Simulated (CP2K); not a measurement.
**AM1 run of C3H7BO (SMILES B/C(O)=C/C)**

What is the energy difference between two shapes of C3H7BO at AM1? 

Program for the calculation: CP2K 2026.2.

2 further runs of the same task are left out: 2 set aside as unsound or not needed.

## (1) Starting point

C3H7BO has 12 atoms, charge 0, and is taken as a singlet. SMILES: `B/C(O)=C/C`. Geometry: relaxed at GFN2-xTB. This is one conformer, not always the lowest.

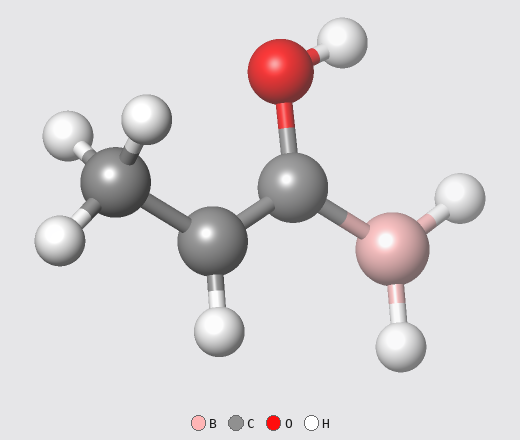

Viewed from a chosen angle; boron pink, carbon grey, oxygen red, hydrogen white.

## (2) Energy and forces at AM1

mol.inp

```
&FORCE_EVAL
    METHOD QS
    &DFT
        ! Quickstep
        &QS
            METHOD AM1
            EPS_DEFAULT 1.0E-10
            &SE
                &COULOMB
                    CUTOFF [angstrom] 50
                    RC_RANGE [angstrom] 0
                &END COULOMB
                &EXCHANGE
                    CUTOFF [angstrom] 50
                    RC_RANGE [angstrom] 0
                &END EXCHANGE
            &END SE
        &END QS
        ! no periodic images
        &POISSON
            PERIODIC NONE
            POISSON_SOLVER ANALYTIC
        &END POISSON
        &SCF
            SCF_GUESS ATOMIC
            EPS_SCF 1.0E-07
            MAX_SCF 150
            ADDED_MOS 4
            &DIAGONALIZATION
                ALGORITHM STANDARD
            &END DIAGONALIZATION
            &MIXING
                METHOD DIRECT_P_MIXING
                ALPHA 0.4
            &END MIXING
        &END SCF
        ! extra output
        &PRINT
            &MOMENTS
                PERIODIC F
                REFERENCE COM
                MAX_MOMENT 1
            &END MOMENTS
            &MO ON
                ENERGIES T
                OCCUPATION_NUMBERS T
                NDIGITS 6
                &EACH
                    QS_SCF 0
                &END EACH
                ADD_LAST NUMERIC
            &END MO
            &HIRSHFELD OFF
            &END HIRSHFELD
        &END PRINT
    &END DFT
    ! structure
    &SUBSYS
        ! vacuum box
        &CELL
            ABC 15.5 16.5 15.7
            PERIODIC NONE
        &END CELL
        &COORD
            B     -0.769260     1.631410     1.015720
            C     -0.395250     0.274020     0.411830
            O     -1.054250    -0.881620     0.793420
            C      0.582740     0.125850    -0.510400
            C      0.955320    -1.188630    -1.101520
            H     -0.199170     2.591860     0.677540
            H     -1.624400     1.704370     1.815070
            H     -1.721380    -0.655110     1.448720
            H      1.119080     1.003050    -0.832280
            H      0.082110    -1.645090    -1.568100
            H      1.748390    -1.089670    -1.836710
            H      1.276080    -1.870440    -0.313300
        &END COORD
        &TOPOLOGY
            &CENTER_COORDINATES
            &END CENTER_COORDINATES
        &END TOPOLOGY
    &END SUBSYS
    ! extra output
    &PRINT
        &FORCES ON
        &END FORCES
    &END PRINT
&END FORCE_EVAL

&GLOBAL
    PROJECT mol
    RUN_TYPE ENERGY_FORCE
    PRINT_LEVEL MEDIUM
&END GLOBAL
```

Run with:

```
$ OMP_NUM_THREADS=1 cp2k.psmp mol.inp > mol.out
```

Log:

```text
CP2K| version string:                                       CP2K version 2026.2
[...]
 GLOBAL| Method name                                                        CP2K
[...]
 GLOBAL| Run type                                                   ENERGY_FORCE
[...]
                             - Atoms:                                         12
[...]
                             - Spherical basis functions:                     27
[...]
 Number of electrons:                                                         28
[...]
     1 P_Mix/Diag. 0.40E+00    0.0     0.73261020       -23.6600161479 -2.37E+01
[...]
    15 DIIS/Diag.  0.49E-07    0.0     0.00000008       -31.9462120710 -5.09E-12
  *** SCF run converged in    15 steps ***
  Core-core repulsion energy [eV]:                           2019.44109591598044
  Core Hamiltonian energy [eV]:                             -1355.61181328903672
  Two-electron integral energy [eV]:                        -3066.25984410840101
  Electronic energy [eV]:                                   -2888.74173534323700
  Total energy [eV]:                                         -869.30063942725667
  Atomic reference energy [eV]:                               868.55335517834465
  Heat of formation [kcal/mol]:                               -17.23278553141233
[...]
 SE_DIPOLE| Moment [Debye]          0.02841771      -0.75820579      -0.17845065
 SE_DIPOLE| Derivative [a.u.]       0.00000000       0.00000000       0.00000000
 ENERGY| Total FORCE_EVAL ( QS ) energy [hartree]            -31.946212071011857
 FORCES| Atomic forces [hartree/bohr]
 FORCES|   Atom     x               y               z               |f|
 FORCES|      1 -8.60824330E-04 -1.31683073E-02 -1.73420931E-03   1.33098767E-02
 FORCES|      2 -8.23412244E-05 -2.65381727E-03 -2.91258572E-04   2.67102186E-03
 FORCES|      3  2.39400968E-04 -1.95157558E-03 -6.28841163E-04   2.06431618E-03
 FORCES|      4 -4.48092044E-03 -1.75191403E-02  7.34572607E-04   1.80980253E-02
 FORCES|      5 -8.20375746E-03  2.54026942E-02  1.25705664E-02   2.95062307E-02
 FORCES|      6  9.51380213E-03  1.21995356E-02 -6.40104945E-03   1.67425964E-02
 FORCES|      7 -1.01224436E-02 -2.54740017E-03  8.77632065E-03   1.36373354E-02
 FORCES|      8 -1.28498742E-03  5.07545490E-03  2.11999896E-03   5.64852465E-03
 FORCES|      9  9.56140006E-03  1.16794941E-02 -6.52863013E-03   1.64454846E-02
 FORCES|     10 -1.76760744E-02 -7.60543497E-03 -1.04977696E-02   2.19200687E-02
 FORCES|     11  1.56816003E-02  3.40403289E-03 -1.43817193E-02   2.15484078E-02
 FORCES|     12  7.71514537E-03 -1.23155361E-02  1.62620189E-02   2.18093823E-02
 FORCES| Sum    -6.38378239E-16 -4.02455846E-16 -3.95516953E-16
[...]
```

Run time: 0.42 s. Hardware: 1 thread of Arm Neoverse N1, shared host; peak memory 0.14 GiB.

## (3) The distorted shape at the same level

run.inp

```
&GLOBAL
  PROJECT_NAME run
  RUN_TYPE ENERGY_FORCE
  PRINT_LEVEL MEDIUM
&END GLOBAL

&FORCE_EVAL
  METHOD QUICKSTEP
  &DFT
    ! Quickstep
    &QS
      METHOD AM1
      EPS_DEFAULT 1.0E-10
      &SE
        &COULOMB
          CUTOFF [angstrom] 50
          RC_RANGE [angstrom] 0
        &END COULOMB
        &EXCHANGE
          CUTOFF [angstrom] 50
          RC_RANGE [angstrom] 0
        &END EXCHANGE
      &END SE
    &END QS
    ! cluster boundary conditions
    &POISSON
      PERIODIC NONE
      POISSON_SOLVER ANALYTIC
    &END POISSON
    ! SCF settings
    &SCF
      SCF_GUESS ATOMIC
      EPS_SCF 1.0E-07
      MAX_SCF 150
      ADDED_MOS 4
      &DIAGONALIZATION
        ALGORITHM STANDARD
      &END DIAGONALIZATION
      &MIXING
        METHOD DIRECT_P_MIXING
        ALPHA 0.4
      &END MIXING
    &END SCF
    &PRINT
      &MOMENTS
        PERIODIC F
        REFERENCE COM
        MAX_MOMENT 1
      &END MOMENTS
      &MO ON
        ENERGIES T
        OCCUPATION_NUMBERS T
        NDIGITS 6
        &EACH
          QS_SCF 0
        &END EACH
        ADD_LAST NUMERIC
      &END MO
      &HIRSHFELD OFF
      &END HIRSHFELD
    &END PRINT
  &END DFT
  ! structure
  &SUBSYS
    &CELL
      ABC 15.5 16.3 15.6
      PERIODIC NONE
    &END CELL
    &COORD
      B     -0.769783     1.668349     1.107479
      C     -0.173294     0.187283     0.433217
      O     -1.043343    -0.904766     0.769022
      C      0.578616     0.161908    -0.518690
      C      0.984818    -1.004046    -1.060486
      H     -0.137305     2.656493     0.814515
      H     -1.682383     1.621068     1.798472
      H     -1.562521    -0.662241     1.364638
      H      1.099623     1.019577    -0.788469
      H      0.008307    -1.498310    -1.624129
      H      1.812582    -1.155117    -1.824775
      H      1.279783    -1.677670    -0.171915
    &END COORD
    &TOPOLOGY
      &CENTER_COORDINATES
      &END CENTER_COORDINATES
    &END TOPOLOGY
  &END SUBSYS
  &PRINT
    &FORCES ON
    &END FORCES
  &END PRINT
&END FORCE_EVAL
```

Run with:

```
$ OMP_NUM_THREADS=1 cp2k.psmp run.inp > run.out
```

Log:

```text
CP2K| version string:                                       CP2K version 2026.2
[...]
 GLOBAL| Method name                                                        CP2K
[...]
 GLOBAL| Run type                                                   ENERGY_FORCE
[...]
                             - Atoms:                                         12
[...]
                             - Spherical basis functions:                     27
[...]
 Number of electrons:                                                         28
[...]
     1 P_Mix/Diag. 0.40E+00    0.0     0.71849437       -23.4985236282 -2.35E+01
[...]
    16 DIIS/Diag.  0.30E-07    0.0     0.00000004       -31.8326581701 -2.42E-13
  *** SCF run converged in    16 steps ***
  Core-core repulsion energy [eV]:                           2044.51139495183861
  Core Hamiltonian energy [eV]:                             -1358.18545591698080
  Two-electron integral energy [eV]:                        -3105.07323935226805
  Electronic energy [eV]:                                   -2910.72207559311482
  Total energy [eV]:                                         -866.21068064127621
  Atomic reference energy [eV]:                               868.55335517834465
  Heat of formation [kcal/mol]:                                54.02336249689787
[...]
 SE_DIPOLE| Moment [Debye]          0.21509099      -1.58992960      -0.56558014
 SE_DIPOLE| Derivative [a.u.]       0.00000000       0.00000000       0.00000000
 ENERGY| Total FORCE_EVAL ( QS ) energy [hartree]            -31.832658170105191
 FORCES| Atomic forces [hartree/bohr]
 FORCES|   Atom     x               y               z               |f|
 FORCES|      1  7.10461285E-02 -6.40891528E-02 -5.08350763E-02   1.08347482E-01
 FORCES|      2 -2.50868613E-01  9.13224973E-02  2.31402388E-01   3.53301465E-01
 FORCES|      3  1.27874617E-01 -3.04486574E-02 -1.19327348E-01   1.77533249E-01
 FORCES|      4  1.09214496E-01  6.67521098E-02 -1.01741884E-01   1.63508597E-01
 FORCES|      5  1.77004547E-02 -1.77268729E-01 -9.08688029E-02   1.99986619E-01
 FORCES|      6 -8.94223124E-03 -1.24628349E-02  2.44008629E-03   1.55318954E-02
 FORCES|      7 -2.43226354E-02 -3.21949933E-03  1.60918350E-02   2.93411473E-02
 FORCES|      8 -9.55076505E-02  5.11727800E-02  1.15412323E-01   1.58304672E-01
 FORCES|      9  2.71579202E-02  5.21222709E-02 -1.85686974E-02   6.16366796E-02
 FORCES|     10  3.91159323E-02  1.19609760E-02  2.31464346E-02   4.69987079E-02
 FORCES|     11 -8.85568574E-03  1.72133381E-02  1.00343817E-02   2.18039216E-02
 FORCES|     12 -3.61273276E-03 -3.05509835E-03 -1.71856410E-02   1.78250307E-02
 FORCES| Sum    -1.15185639E-15 -1.63757896E-15 -8.88178420E-16
[...]
```

It took 0.42 s on 1 thread of Arm Neoverse N1, shared host; peak memory 0.14 GiB.

## (4) What came out

Level: AM1.

| quantity | value |
| --- | --- |
| first shape: total energy | -31.94621 Eh |
| first shape: dipole moment | 0.78 D |
| first shape: HOMO energy | -9.31 eV |
| first shape: LUMO energy | 0.25 eV |
| first shape: HOMO–LUMO gap | 9.56 eV |
| first shape: heat of formation at this unrelaxed shape | -17.2 kcal/mol |
| first shape: largest force on an atom | 1.517 eV/Å |
| distorted shape: total energy | -31.83266 Eh |
| distorted shape: dipole moment | 1.70 D |
| distorted shape: HOMO energy | -9.56 eV |
| distorted shape: LUMO energy | 0.71 eV |
| distorted shape: HOMO–LUMO gap | 10.27 eV |
| distorted shape: heat of formation at this unrelaxed shape | 54.0 kcal/mol |
| distorted shape: largest force on an atom | 18.167 eV/Å |
| energy change with the atoms displaced | 3.090 eV |

What this shows: With the atoms displaced the energy rises by 3.09 eV (298 kJ/mol). The first shape isn't relaxed at this level, so the change isn't measured from a minimum. The largest force (first shape) is 1.52 eV/Å: the shape isn't a stationary point for this species at this level.
